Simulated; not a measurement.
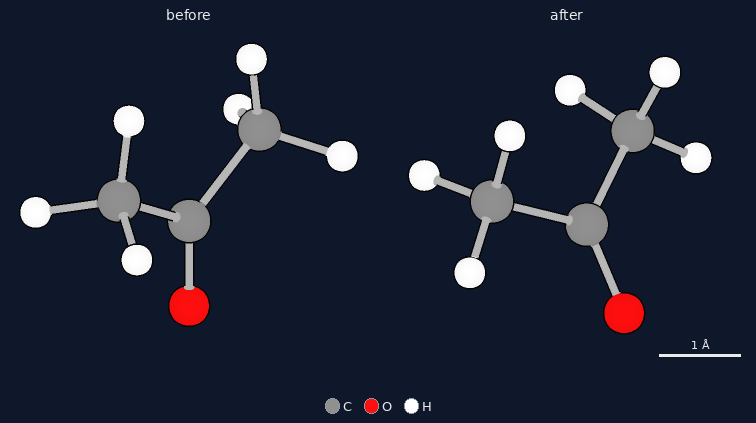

The structure of C₃H₆O before (left) and after (right) a relaxation, at one scale.

The picture is a ball-and-stick view, seen from a free direction.

The start comes from GFN2-xTB.

Level of theory: RKS PBE0-D4/def2-TZVP. Settings: force threshold 0.005 eV/Å; at most 150 steps.

Question: Summarise the run.

Answer: The largest move after the best rigid fit is that of the O atom, 1.01 Å. Largest moves by element: O 1.01 Å, H 0.79 Å, C 0.35 Å. Some distances before and after: C–H 1.085 → 1.093 Å. Bond angles that change, for instance: C–C–H 112.8° → 109.7°, H–C–H 107.0° → 110.1°, H–C–H 109.6° → 106.8°. Among other motions, groups turn about C–C by about 65°, C–C by about 55°. Over 19 accepted moves (24 points after the start) the energy falls by 9.23 kJ/mol. Largest force component: 0.15 eV/Å at the start, 0.00043 eV/Å at the end. The line search rejected the trial steps at points 9, 12, 16, 19, 22 of the run, counted from 0. The forces were under the threshold at step 20 (counted from 0), but the run went on from there.

Run time: a run of the PBE0-D4/def2-TZVP relaxation behind this (10 atoms in its input) took 79 s on 2 threads (processor not recorded). The program was a development build.
